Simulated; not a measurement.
A series of calculations on AlNH$_{3}$F

## 1. Relaxation

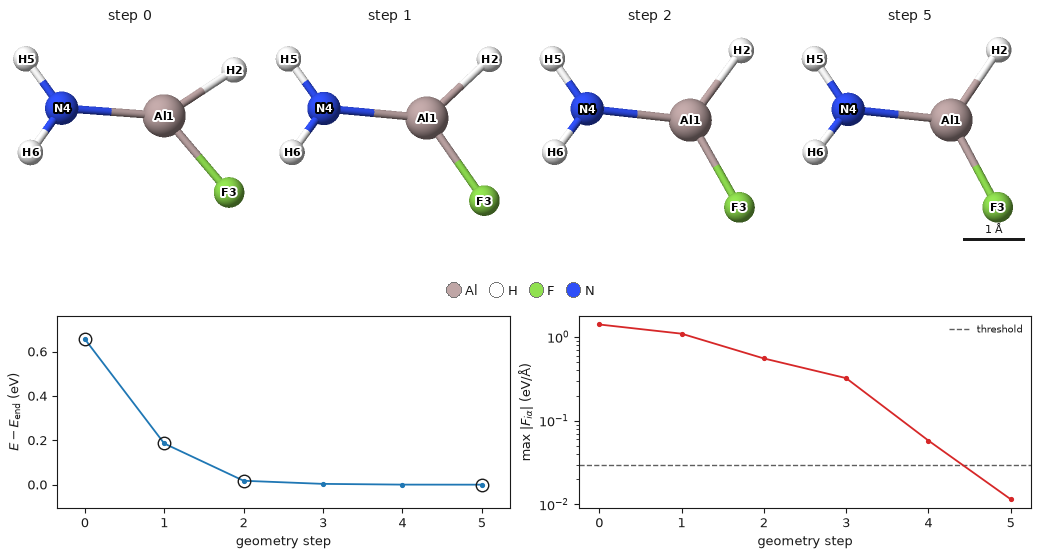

Frames of a relaxation of AlNH₃F, marked on the history of the run. Style: ball-and-stick. Shown at a tilt.

The run was meant to prepare an end point of a later path (reaction) calculation, from a guessed geometry; whether the relaxed structure still is that end point isn't judged here.

The calculation used RKS PBE0-D4/6-31G*.

Input file:
```yaml
crystal:
  periodic: [false, false, false]
  atoms:
    - { symbol: Al, position_ang: [0.053176, -0.036002, 0.14339] }
    - { symbol: H, position_ang: [0.629632, -0.41509, 1.52125] }
    - { symbol: F, position_ang: [1.589962, 0.44539, -0.246928] }
    - { symbol: "N", position_ang: [-1.417489, -0.004763, -0.826962] }
    - { symbol: H, position_ang: [-2.324547, -0.316217, -0.509002] }
    - { symbol: H, position_ang: [-1.473733, 0.326683, -1.780847] }
basis:
  gaussian: { orbitals: "6-31G*" }
hamiltonian:
  xc: pbe0
  dispersion: d4
relax:
  f_tol: 0.03
  max_steps: 50
```

Command:
```bash
dft run input.yaml --threads 1 --pin off --max-ram 2048MiB --backend cpu --events-out ev --progress --plain --runs-dir out
```

Q: Describe the path.

A: The energy falls by 0.656 eV in 5 geometry steps. Largest force component: 1.4 eV/Å at the start, 0.012 eV/Å at the end. H2 moves most after the best rigid fit: 0.42 Å. By element the largest moves are H 0.42 Å, F 0.35 Å, Al 0.13 Å, N 0.11 Å. Some distances before and after: Al1–H2 1.541 → 1.580 Å, Al1–N4 1.762 → 1.767 Å. Among the angles between lasting bonds that change: H2–Al1–F3 86.3° → 119.8°, H2–Al1–N4 144.0° → 122.1°, F3–Al1–N4 129.7° → 118.1°. Cost: 11 s on 1 thread of Arm Neoverse V1, on a shared host, peak memory 0.12 GiB. From step 0 to 1: H2 moves most (0.20 Å), energy −0.471 eV. From step 1 to 2: H2 moves most (0.20 Å), energy −0.168 eV. From step 2 to 5: H2 moves most (0.04 Å), energy −0.018 eV.

```
step  E − E(0), eV  largest force component, eV/Å
   0        0.0000                         1.4099
   1       -0.4708                         1.0954
   2       -0.6389                         0.5544
   3       -0.6529                         0.3227
   4       -0.6562                         0.0580
   5       -0.6565                         0.0116
```

## 2. Relaxation

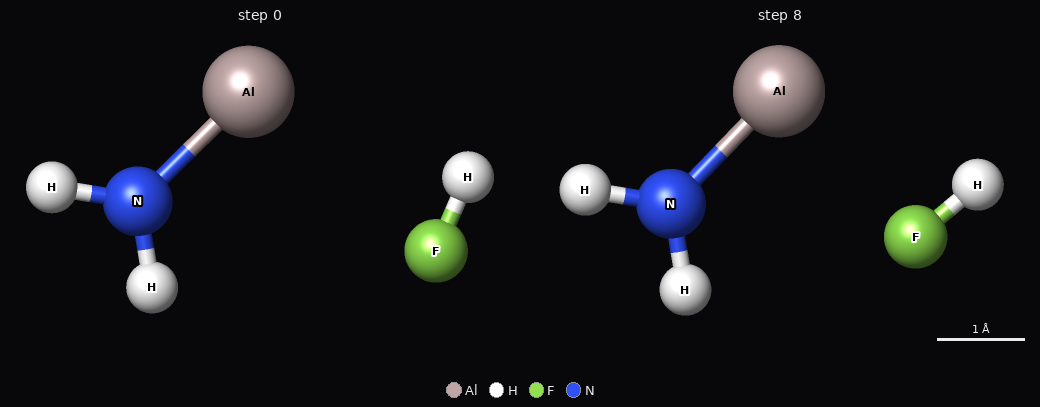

The structure of AlNH₃F before (left) and after (right) a relaxation, at one scale.

Style: ball-and-stick. Shown face on.

The run was meant to prepare an end point of a later path (reaction) calculation, from a guessed geometry; whether the relaxed structure still is that end point isn't judged here.

Computed with RKS PBE0-D4/6-31G* in the program.

The input:
```yaml
crystal:
  periodic: [false, false, false]
  atoms:
    - { symbol: Al, position_ang: [-0.986911, -0.556455, 0.721482] }
    - { symbol: H, position_ang: [1.682894, 0.050221, 1.082218] }
    - { symbol: F, position_ang: [1.688312, 0.394582, 0.217972] }
    - { symbol: "N", position_ang: [-1.637913, -0.069903, -0.889659] }
    - { symbol: H, position_ang: [-2.595451, -0.185731, -1.203552] }
    - { symbol: H, position_ang: [-1.093931, 0.367286, -1.627562] }
basis:
  gaussian: { orbitals: "6-31G*" }
hamiltonian:
  xc: pbe0
  dispersion: d4
relax:
  f_tol: 0.03
  max_steps: 50
```

Command:
```bash
dft run input.yaml --threads 1 --pin off --max-ram 2048MiB --backend cpu --events-out ev --progress --plain --runs-dir out
```

Q: Summarise the run.

A: F3 moves most after the best rigid fit: 0.50 Å. Largest moves by element: F 0.50 Å, H 0.16 Å, N 0.16 Å, Al 0.13 Å. Among the contacts that change: Al1–F3 2.884 → 2.337 Å, H2–F3 0.930 → 0.941 Å. After 8 geometry steps the energy has fallen by 0.083 eV. The largest force component goes from 0.3 to 0.013 eV/Å.

Limits of the set-up: the start holds two separate molecules, 2.8 Å apart at their closest, whose relative position is a soft coordinate.

## 3. Path

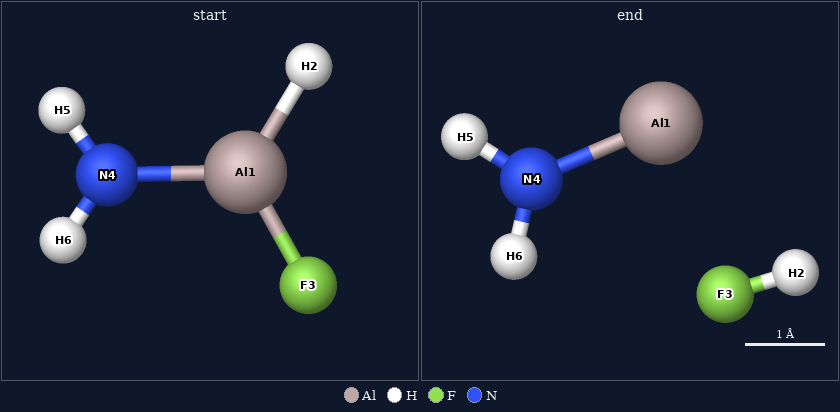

The two relaxed end points of a path for AlNH3F. The picture is a ball-and-stick view, seen face on.

Level of theory: RKS PBE0-D4/6-31G* in the program.

Run with 7 movable images; climbing image; force threshold 0.05 eV/Å; iteration limit 60.

Start:
```xyz
6

Al    0.1860   -0.0116    0.1542
H     0.2514   -0.5402    1.6415
F     1.5569    0.5580   -0.5785
N    -1.3182   -0.0027   -0.7738
H    -2.2063   -0.3267   -0.4170
H    -1.4129    0.3232   -1.7254
```

End:
```xyz
6

Al   -0.8261   -0.4814    0.8322
H     1.6855    0.0740    0.8205
F     1.2330    0.2688    0.0191
N    -1.5227   -0.0459   -0.7776
H    -2.4968   -0.1658   -1.0314
H    -1.0159    0.3503   -1.5619
```

> What barrier does the band find between them, and by what path?

The highest point, image 5, lies 3.29 eV above the start and 0.49 eV above the end; the end is at +2.80 eV relative to the start. Breaking: Al1–F3 (1.66 → 1.88 at the top → 2.34 Å), Al1–H2 (1.58 → 1.74 at the top → 2.57 Å). Forming: H2–F3 (2.80 → 1.22 at the top → 0.94 Å). The band is converged. At the top, the vibrational analysis gives one imaginary mode (1197i cm⁻¹), as a transition state must have.

Energies of the converged images:

| image | path (Å) | E (eV) |
| --- | --- | --- |
| 0 | 0.00 | 0.000 |
| 1 | 0.38 | 0.077 |
| 2 | 0.75 | 0.410 |
| 3 | 1.13 | 1.205 |
| 4 | 1.51 | 2.470 |
| 5 | 1.89 | 3.294 |
| 6 | 2.21 | 2.960 |
| 7 | 2.54 | 2.823 |
| 8 | 2.87 | 2.799 |

The geometry at the top of the path:

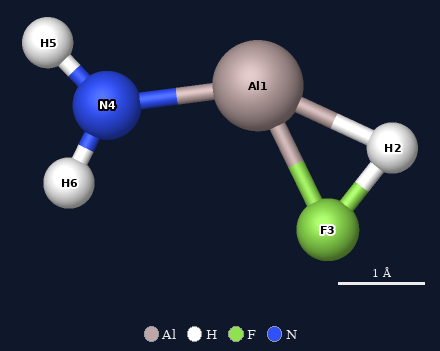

Cost: 2.9 min on 1 thread of Arm Neoverse V1 (shared host), peak memory 0.1 GiB.
